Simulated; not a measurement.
# The crystal structure of CuF

CuF (space group Pm3̄m, No. 221); a = 2.794 Å. The picture shows the structure after relaxing cell and atoms with PBE.

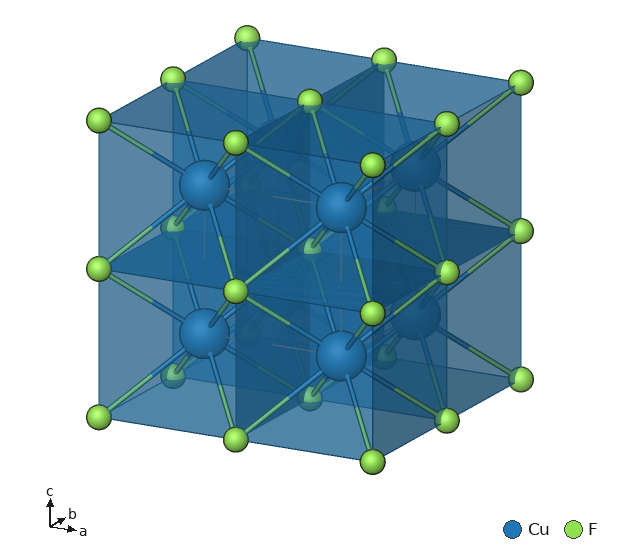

The Cu atoms sit inside the shaded polyhedra. Thin lines mark the conventional cell. Atoms beyond the cell are drawn where they complete the neighbours of those inside.

Each Cu has eight F neighbours, 2.42 Å away, at the corners of a regular cube. The CuF₈ cubes share faces, edges and corners with one another. Each F is bound to eight Cu. The bonds link all atoms into one three-dimensional net.

With 1 formula unit in a cell of 21.8 Å³ the density is 6.29 g/cm³. The structure was constructed for the calculation and doesn't come from an experiment.

Run time: 5.2 s on 2 threads of Arm Neoverse V2, shared host (cell relaxation, PBE, CuF, 2 atoms, k-mesh 16×16×16, cutoff 420 eV).
